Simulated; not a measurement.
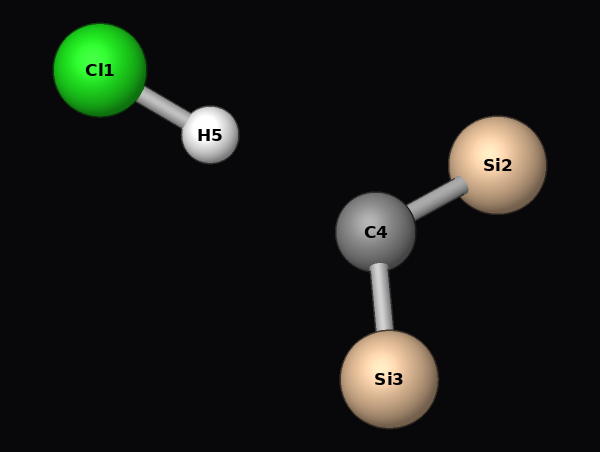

The questions are on Mulliken charges. Computed geometry: PBE0-D4/def2-TZVP optimisation. No frequency run is at hand to confirm it as a minimum. Level of theory: RKS PBE0-D4/def2-TZVP.

Give the Mulliken charges atom by atom.

```csv
atom,value (e)
Cl1,−0.32
Si2,0.19
Si3,0.19
C4,−0.36
H5,0.30
```

Mulliken values depend strongly on the basis set and can even reverse the polarity of a bond.

The PBE0-D4/def2-TZVP run behind this (5 atoms in its input) took 41 s (wall time) on 2 threads of Arm Neoverse V1. The host was shared with other jobs. The program was a development build.
